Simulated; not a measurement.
**Geometry relaxation, with input and output: GeH$_{6}$SO**

GeH$_{6}$SO, computed with RKS PBE0-D4/def2-SVP.

The input holds or restrains some coordinates. It belongs to a series of runs on one base structure; here: pulled along the bonds that form and break, towards end B. Figures and captions count atoms from 1; the log counts them from 0 in places.

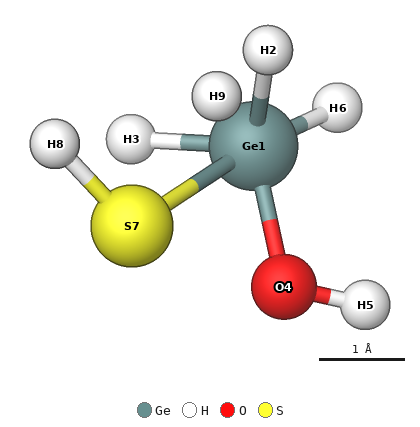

**Figure 1.** The starting structure (ball-and-stick view, seen at a tilt; atoms are numbered from 1 in the order of the input). Sticks mark near contacts. Bond lengths as drawn: Ge–H 1.55 to 1.90 Å, Ge–O 1.77 Å, Ge–S 2.55 Å, H–O 1.01 Å and H–S 1.40 Å.

Results in brief

| quantity | value |
| --- | --- |
| outcome | converged under the restraints of the input |
| total energy | −69473.1239 eV |
| mean-field energy | −69472.9809 eV |
| largest force (length of the vector) at the end, held atoms and coordinates included | 1.743 eV/Å |
| hardware | 2 threads of Intel Xeon @ 2.50GHz (Skylake/Cascade Lake), 32 GiB of memory available, shared host |
| wall time | 33 s (CPU time 62 s) |
| peak memory | 0.22 GiB |

The input
```yaml
crystal:
  periodic: [false, false, false]
  atoms:
    - { symbol: Ge, position_ang: [0.0, 0.0, 0.0] }
    - { symbol: H, position_ang: [0.0, 0.0, 1.9] }
    - { symbol: H, position_ang: [1.4616, 0.0, -0.5162] }
    - { symbol: O, position_ang: [-0.8337, 1.4443, -0.5894] }
    - { symbol: H, position_ang: [-1.7915, 1.2136, -0.8118] }
    - { symbol: H, position_ang: [-0.73, -1.2648, -0.5162] }
    - { symbol: S, position_ang: [0.9559, 2.2231, 0.8041] }
    - { symbol: H, position_ang: [2.0524, 1.9848, 1.6413] }
    - { symbol: H, position_ang: [0.3858, 0.8973, 1.9513] }
basis:
  gaussian: { orbitals: def2-SVP }
hamiltonian:
  xc: pbe0
  dispersion: d4
relax:
  f_tol: 0.15
  max_steps: 25
  restrain:
    - { distance: [0, 6], at: 2.25, k: 30.0 }
    - { distance: [8, 1], at: 0.66, k: 30.0 }
    - { distance: [0, 1], at: 2.75, k: 30.0 }
    - { distance: [8, 6], at: 2.6, k: 30.0 }
output:
  orbitals: {}
```

Command:
```bash
dft run input.yaml --threads 2 --pin off --max-ram 3072MiB --backend cpu --events-out ev --progress --plain --runs-dir out
```

Log
```
The last accepted step is kept in [file] (removed where the run ends without a failure and the disk answers)
Engine: dft, x86_64-unknown-linux-gnu
Functional definition: PBE0
  parameter a = 0.25
  parameter kappa = 0.804
  parameter beta = 0.06672455060314922
  exchange = (1 - a)*pbe_x(kappa = kappa, mu = beta*pi^2/3) + a*exact_x
  correlation = pbe_c(beta = beta)
986 factors; integrals over basis functions are off by at most 5.0e-4 eV
mean field evaluation 1: about -69465.0738 eV, gradient 5.0e1 eV
mean field evaluation 2: about -69439.0844 eV, gradient 1.2e2 eV
mean field evaluation 4: about -69469.7186 eV, gradient 5.1e0 eV
mean field evaluation 8: about -69469.7835 eV, gradient 8.3e-2 eV
mean field evaluation 16: about -69469.7836 eV, gradient 4.5e-5 eV
mean field -69469.78356324 eV, -2552.9674576386 hartree, gradient 4.5e-5 eV, S^2 0.000000; 0 other end points of the search recorded, 0 dependent functions left out
the calculation of the forces begins
reference -69469.78358760 eV, -2552.9674585339 hartree; 31, 31 occupied and 63, 63 virtual orbitals, 986 factors
relax step   1: F+E_penalty+E_count = -69469.94606058 eV  Δ(F+E_penalty+E_count) = +0.000e0 eV  max|allowed force component| = 3.247e0 eV/Å  E_restraint = 22.28733835 eV  max|allowed force component, restraints' pulls added| = 2.515e1 eV/Å  Δτ_max = 0.0000 Å  (27 SCF iters, accepted)
  distance Ge 0 - S 6 = 2.5500 Å
  distance H 8 - H 1 = 0.9781 Å
  distance Ge 0 - H 1 = 1.9000 Å
  distance H 8 - S 6 = 1.8436 Å
these checks for a lower state are left out or cut short: starts, cluster_reference, orbital_swaps, neighbouring_geometries, increment
986 factors; integrals over basis functions are off by at most 3.7e-4 eV
mean field -69469.67602378 eV, -2552.9635056362 hartree, gradient 1.3e-5 eV, S^2 0.000000; 0 other end points of the search recorded, 0 dependent functions left out
[... from here on the field's lines of each further geometry are left out, up to the last ...]
relax step   2: F+E_penalty+E_count = -69469.82671319 eV  Δ(F+E_penalty+E_count) = +1.193e-1 eV  max|allowed force component| = 2.869e0 eV/Å  E_restraint = 8.76751528 eV  max|allowed force component, restraints' pulls added| = 1.563e1 eV/Å  Δτ_max = 0.1948 Å  (41 SCF iters, accepted)
relax step   3: F+E_penalty+E_count = -69470.15972268 eV  Δ(F+E_penalty+E_count) = -3.330e-1 eV  max|allowed force component| = 3.766e0 eV/Å  E_restraint = 1.65065010 eV  max|allowed force component, restraints' pulls added| = 7.258e0 eV/Å  Δτ_max = 0.1946 Å  (36 SCF iters, accepted)
relax step   4: F+E_penalty+E_count = -69471.32618940 eV  Δ(F+E_penalty+E_count) = -1.166e0 eV  max|allowed force component| = 3.523e0 eV/Å  E_restraint = 0.04710811 eV  max|allowed force component, restraints' pulls added| = 2.956e0 eV/Å  Δτ_max = 0.1946 Å  (30 SCF iters, accepted)
relax step   5: F+E_penalty+E_count = -69471.97792914 eV  Δ(F+E_penalty+E_count) = -6.517e-1 eV  max|allowed force component| = 2.429e0 eV/Å  E_restraint = 0.04156283 eV  max|allowed force component, restraints' pulls added| = 1.053e0 eV/Å  Δτ_max = 0.1901 Å  (30 SCF iters, accepted)
relax step   6: F+E_penalty+E_count = -69472.52563563 eV  Δ(F+E_penalty+E_count) = -5.477e-1 eV  max|allowed force component| = 1.712e0 eV/Å  E_restraint = 0.06637226 eV  max|allowed force component, restraints' pulls added| = 8.223e-1 eV/Å  Δτ_max = 0.2000 Å  (30 SCF iters, accepted)
relax step   7: F+E_penalty+E_count = -69472.84258853 eV  Δ(F+E_penalty+E_count) = -3.170e-1 eV  max|allowed force component| = 1.073e0 eV/Å  E_restraint = 0.09216989 eV  max|allowed force component, restraints' pulls added| = 1.221e0 eV/Å  Δτ_max = 0.1958 Å  (28 SCF iters, accepted)
relax step   8: F+E_penalty+E_count = -69473.02968351 eV  Δ(F+E_penalty+E_count) = -1.871e-1 eV  max|allowed force component| = 1.332e0 eV/Å  E_restraint = 0.07609981 eV  max|allowed force component, restraints' pulls added| = 7.354e-1 eV/Å  Δτ_max = 0.2000 Å  (28 SCF iters, accepted)
relax step   9: F+E_penalty+E_count = -69473.12067591 eV  Δ(F+E_penalty+E_count) = -9.099e-2 eV  max|allowed force component| = 1.543e0 eV/Å  E_restraint = 0.06313324 eV  max|allowed force component, restraints' pulls added| = 3.033e-1 eV/Å  Δτ_max = 0.2000 Å  (28 SCF iters, accepted)
the calculation of the forces begins
reference -69472.98087056 eV, -2553.0849565155 hartree; 31, 31 occupied and 63, 63 virtual orbitals, 986 factors
relax step  10: F+E_penalty+E_count = -69473.12389662 eV  Δ(F+E_penalty+E_count) = -3.221e-3 eV  max|allowed force component| = 1.596e0 eV/Å  E_restraint = 0.05716900 eV  max|allowed force component, restraints' pulls added| = 1.475e-1 eV/Å  Δτ_max = 0.1149 Å  (27 SCF iters, accepted)
  distance Ge 0 - S 6 = 2.2420 Å
  distance H 8 - H 1 = 0.7189 Å
  distance Ge 0 - H 1 = 2.7652 Å
  distance H 8 - S 6 = 2.6068 Å
986 factors; integrals over basis functions are off by at most 3.8e-4 eV
mean field evaluation 96: about -69472.9808 eV, gradient 2.4e-3 eV
```

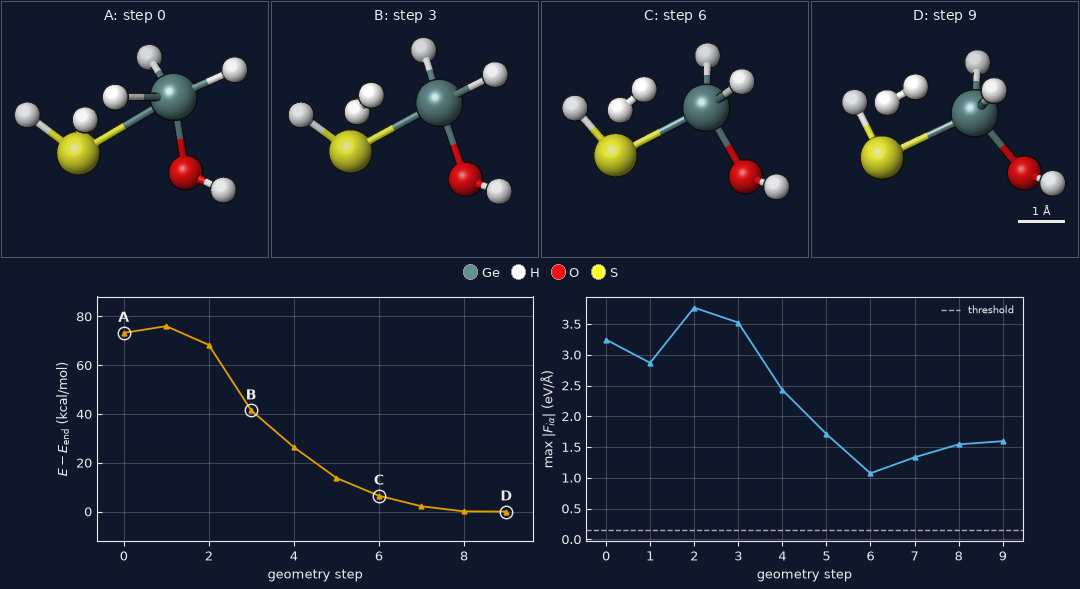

**Figure 2.** Frames of the restrained relaxation (ball-and-stick view, seen at a tilt) above the curves, on which the letters mark them (the first geometry is step 0 here and step 1 in the log).

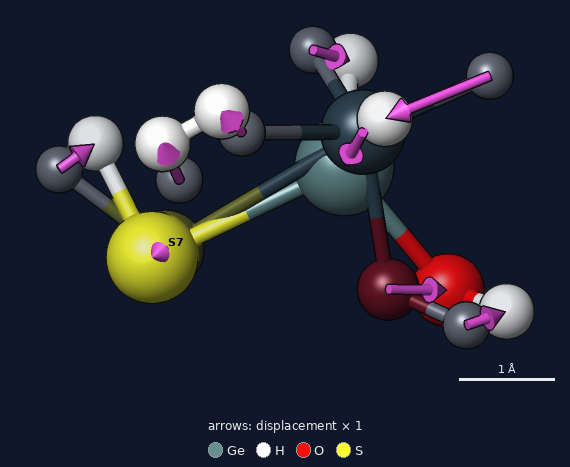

**Figure 3.** Start (faint) and end (solid) with the displacements as pink arrows, at true length (ball-and-stick view, seen at a tilt). The two geometries are laid on each other by the best rigid fit. Over 9 geometry steps the energy falls by 73.3 kcal/mol. The largest force component goes from 3.2 to 1.6 eV/Å. The atom that moves furthest after the best rigid fit is H6 (1.24 Å). Largest moves by element: H 1.24 Å, O 0.79 Å, Ge 0.68 Å, S 0.27 Å. Among the contacts that change: Ge1–H2 1.900 → 2.765 Å, Ge1–S7 2.550 → 2.242 Å, H2–H9 0.978 → 0.719 Å, O4–H5 1.010 → 0.961 Å. New bonds form: H2–H9 (0.98 → 0.72 Å). Among the angles that change: H6–Ge1–S7 173.5° → 114.0°, O4–Ge1–S7 64.5° → 103.4°, H3–Ge1–S7 75.6° → 109.4°. (Atoms are counted from 1 in the order of the input.)

```
mean field -69472.98084663 eV, -2553.0849556360 hartree, gradient 1.1e-5 eV, S^2 0.000000; 1 other end points of the search recorded, 0 dependent functions left out
the calculation of the forces begins
reference -69472.98087056 eV, -2553.0849565155 hartree; 31, 31 occupied and 63, 63 virtual orbitals, 986 factors
Total energy: -69473.12392055 eV, -2553.0902135055 hartree
Atom 0 at     0.202918     0.581259    -0.272646 Å, force     0.163640     0.436845    -0.229731 eV/Å
Atom 1 at     0.013204    -0.222559     2.366359 Å, force    -0.587760    -1.595584    -0.384633 eV/Å
Atom 2 at     1.389142     0.054936    -1.099890 Å, force     0.017258    -0.013485     0.089048 eV/Å
Atom 3 at    -0.938257     1.358632    -1.382101 Å, force    -0.118122    -0.036152    -0.130001 eV/Å
Atom 4 at    -1.825868     1.005977    -1.273526 Å, force    -0.104721     0.027859    -0.028626 eV/Å
Atom 5 at    -0.529438    -0.536057     0.486560 Å, force    -0.023274    -0.049028    -0.019162 eV/Å
Atom 6 at     0.893849     2.269866     1.030329 Å, force     0.123741    -0.164812    -0.300208 eV/Å
Atom 7 at     2.044160     1.615730     1.312059 Å, force     0.014683     0.116286     0.069788 eV/Å
Atom 8 at     0.250788     0.370517     2.695955 Å, force     0.514555     1.278072     0.933526 eV/Å
Dipole moment:    -0.046659    -0.468605     0.087433 e Å
```

Trajectory as extended XYZ (Å, eV, eV/Å), 10 frames, from step=1 to step=10
```
9
Properties=species:S:1:pos:R:3:forces:R:3 step=1 energy=-69469.94606
Ge    0.0000    0.0000    0.0000    1.7423   0.0738   0.1507
H     0.0000    0.0000    1.9000   -0.3825  -0.9953  -0.8469
H     1.4616    0.0000   -0.5162   -0.3760  -0.8887   0.0845
O    -0.8337    1.4443   -0.5894   -3.2467  -1.1965  -0.8721
H    -1.7915    1.2136   -0.8118    1.5755   0.5724   0.2264
H    -0.7300   -1.2648   -0.5162   -0.4933  -0.0727   0.3547
S     0.9559    2.2231    0.8041    1.5555   0.7793   3.2391
H     2.0524    1.9848    1.6413   -0.3812   0.2497  -0.8320
H     0.3858    0.8973    1.9513    0.0065   1.4780  -1.5044
9
Properties=species:S:1:pos:R:3:forces:R:3 step=2 energy=-69469.82671
Ge    0.0559    0.0687   -0.1417    1.2687   1.2117   0.3135
H     0.0081    0.0177    2.0938   -0.2790  -0.8248   0.4966
H     1.4759   -0.0096   -0.5254    0.9736  -1.0225  -0.8956
O    -0.8662    1.4603   -0.6088   -2.8686  -0.5698  -1.4501
H    -1.7928    1.2142   -0.8135    0.3812   0.3814  -0.2188
H    -0.7326   -1.2586   -0.5114   -0.0456   0.5185   0.9999
S     0.9953    2.2612    0.7034    1.6601   0.1513   2.0651
H     2.0416    1.9902    1.6236   -0.7513   0.1309  -1.0532
H     0.3152    0.7541    2.0430   -0.3390   0.0234  -0.2573
9
Properties=species:S:1:pos:R:3:forces:R:3 step=3 energy=-69470.15972
Ge    0.1272    0.1912   -0.2575    0.2564  -0.2709   1.1273
H    -0.0067   -0.0017    2.2702   -1.5211  -3.7661   1.0437
H     1.5149   -0.0292   -0.5609    1.8356  -1.0645  -1.4142
O    -0.9165    1.4779   -0.6518   -1.9403   0.7862  -1.6638
H    -1.8120    1.2114   -0.8258   -0.9032  -0.1139  -0.5093
H    -0.7202   -1.2282   -0.4746    0.4621   1.2468   0.9289
S     1.0400    2.2639    0.5932    1.5389  -0.1228   2.2152
H     2.0231    1.9899    1.5985   -0.9002   0.1268  -1.3442
H     0.2507    0.6232    2.1719    1.1717   3.1783  -0.3836
9
Properties=species:S:1:pos:R:3:forces:R:3 step=4 energy=-69471.32619
Ge    0.2099    0.3164   -0.2548   -0.5678   0.1651   0.0104
H    -0.0408   -0.0816    2.4444   -1.3196  -3.5234   1.0510
H     1.5846   -0.1005   -0.7015    0.4891  -0.5278  -1.0291
O    -0.9982    1.5029   -0.8013    0.0046  -0.0738  -0.8118
H    -1.8938    1.1745   -0.8809   -0.2469  -0.3148  -0.2501
H    -0.6644   -1.0893   -0.3765    0.5149   1.0690   0.9840
S     1.0783    2.2628    0.5943    0.2352   0.2051   1.3226
H     2.0309    1.9719    1.5451   -0.2450  -0.2213  -0.6397
H     0.1940    0.5412    2.2943    1.1353   3.2219  -0.6371
9
Properties=species:S:1:pos:R:3:forces:R:3 step=5 energy=-69471.97793
Ge    0.2348    0.3915   -0.2425   -0.0255  -0.1490  -0.4142
H    -0.0538   -0.1392    2.4633   -0.8154  -2.4290   0.6560
H     1.5724   -0.1392   -0.8179   -0.1333   0.0441  -0.5685
O    -0.9963    1.4904   -0.9077   -0.1976   0.0048  -0.7219
H    -1.8931    1.1342   -0.9141    0.2054  -0.1633  -0.1468
H    -0.6220   -0.9810   -0.2262    0.3545   0.7521   0.9623
S     1.0468    2.3023    0.6661   -0.0461  -0.0548   0.8105
H     2.0444    1.9221    1.5079   -0.0166  -0.1885  -0.3126
H     0.1673    0.5172    2.3342    0.6746   2.1836  -0.2648
9
Properties=species:S:1:pos:R:3:forces:R:3 step=6 energy=-69472.52564
Ge    0.2258    0.4298   -0.2435    0.0641   0.0000  -0.4864
H    -0.0071   -0.1719    2.4555   -0.5113  -1.7124   0.1819
H     1.4739   -0.0941   -0.9844   -0.0424   0.0868  -0.3227
O    -0.9708    1.4689   -1.0364   -0.2462   0.0933  -0.5882
H    -1.8590    1.0955   -1.0716    0.1709  -0.0963  -0.0571
H    -0.6141   -0.9034   -0.0420    0.3162   0.5738   0.8223
S     0.9975    2.2922    0.7738    0.0049  -0.2265   0.4930
H     2.0560    1.8633    1.5132   -0.1322  -0.1537  -0.2669
H     0.1984    0.5179    2.4985    0.3761   1.4349   0.2240
9
Properties=species:S:1:pos:R:3:forces:R:3 step=7 energy=-69472.84259
Ge    0.2369    0.4652   -0.2744   -0.0323   0.0553  -0.2265
H    -0.0063   -0.1924    2.4034   -0.2974  -1.0730   0.1069
H     1.4515   -0.0633   -1.0644   -0.0754   0.0882  -0.2213
O    -0.9648    1.4491   -1.1326   -0.1192  -0.0011  -0.4494
H    -1.8534    1.0785   -1.1017    0.0993  -0.0738  -0.0407
H    -0.5750   -0.8281    0.1344    0.3493   0.5683   0.4716
S     0.9690    2.2809    0.8376    0.1104  -0.2583   0.2683
H     2.0661    1.8074    1.4915   -0.2083  -0.0937  -0.2454
H     0.1766    0.5009    2.5693    0.1736   0.7880   0.3366
9
Properties=species:S:1:pos:R:3:forces:R:3 step=8 energy=-69473.02968
Ge    0.2281    0.5176   -0.2655    0.0291   0.2331  -0.3041
H    -0.0049   -0.2211    2.3916   -0.3577  -1.3324   0.0195
H     1.4111   -0.0156   -1.0941   -0.0081   0.0502  -0.1161
O    -0.9663    1.4290   -1.2129   -0.0354  -0.0567  -0.2549
H    -1.8418    1.0325   -1.1734   -0.0143  -0.0393  -0.0309
H    -0.5314   -0.7223    0.2985    0.1769   0.3576   0.2545
S     0.9626    2.2922    0.8981    0.0706  -0.2867   0.0773
H     2.0685    1.7254    1.4452   -0.1289  -0.0080  -0.1296
H     0.1743    0.4607    2.5756    0.2680   1.0823   0.4842
9
Properties=species:S:1:pos:R:3:forces:R:3 step=9 energy=-69473.12068
Ge    0.2154    0.5764   -0.2727    0.0419   0.2300  -0.3496
H     0.0086   -0.2334    2.3640   -0.4165  -1.5434  -0.1758
H     1.3827    0.0337   -1.1212   -0.0250   0.0391   0.0094
O    -0.9818    1.3865   -1.3115    0.0392  -0.0491  -0.0416
H    -1.8516    0.9757   -1.2582    0.0548   0.0148   0.0275
H    -0.5072   -0.5869    0.4437    0.0585   0.1233   0.0261
S     0.9675    2.2773    0.9802   -0.0920  -0.0363  -0.1799
H     2.0841    1.6519    1.4135   -0.0081  -0.0636  -0.0611
H     0.1828    0.4171    2.6253    0.3472   1.2851   0.7449
9
Properties=species:S:1:pos:R:3:forces:R:3 step=10 energy=-69473.12390
Ge    0.2029    0.5813   -0.2726    0.1636   0.4368  -0.2297
H     0.0132   -0.2226    2.3664   -0.5878  -1.5956  -0.3846
H     1.3891    0.0549   -1.0999    0.0173  -0.0135   0.0890
O    -0.9383    1.3586   -1.3821   -0.1181  -0.0362  -0.1300
H    -1.8259    1.0060   -1.2735   -0.1047   0.0279  -0.0286
H    -0.5294   -0.5361    0.4866   -0.0233  -0.0490  -0.0192
S     0.8938    2.2699    1.0303    0.1237  -0.1648  -0.3002
H     2.0442    1.6157    1.3121    0.0147   0.1163   0.0698
H     0.2508    0.3705    2.6960    0.5146   1.2781   0.9335
```

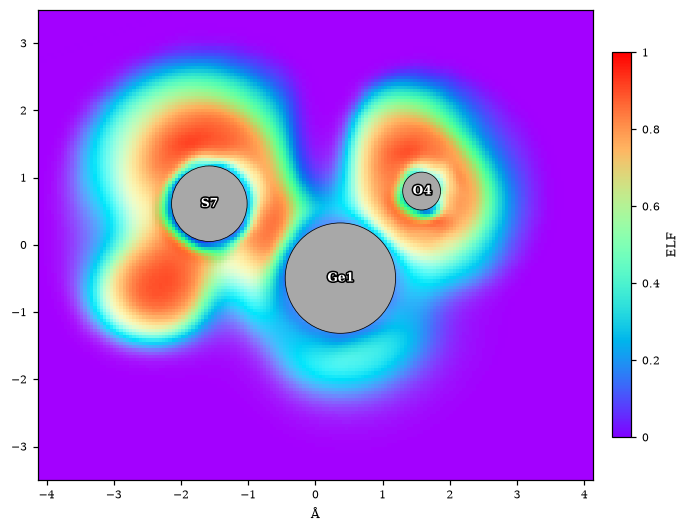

**Figure 4.** Electron localisation function on the plane of atoms O4, Ge1 and S7. Grey discs, where drawn, cover atomic cores. The section cuts through Ge, O and S sites. Ge–O (1.77 Å): the ELF peaks at about 0.85 in the valence shell of O, 0.6 Å from its nucleus, and is about 0.35 at the midpoint. Ge–S (2.24 Å): the ELF peaks at about 0.90 in the valence shell of S, 0.9 Å from its nucleus, and is about 0.80 at the midpoint.

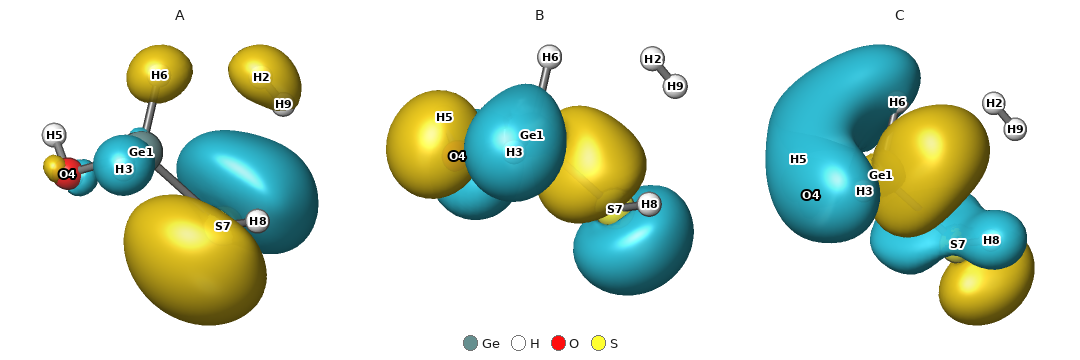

**Figure 5.** Three frontier orbitals at ±0.08 Å⁻³ᐟ² (yellow and cyan are the two phases). B is the HOMO−1 (−8.39 eV). A is the HOMO (−7.22 eV). C is the LUMO (0.12 eV). Its weight (Hirshfeld) is mainly on Ge1 (45 %), S7 (20 %) and H3 (10 %). The HOMO–LUMO gap is 7.34 eV between the orbital energies.
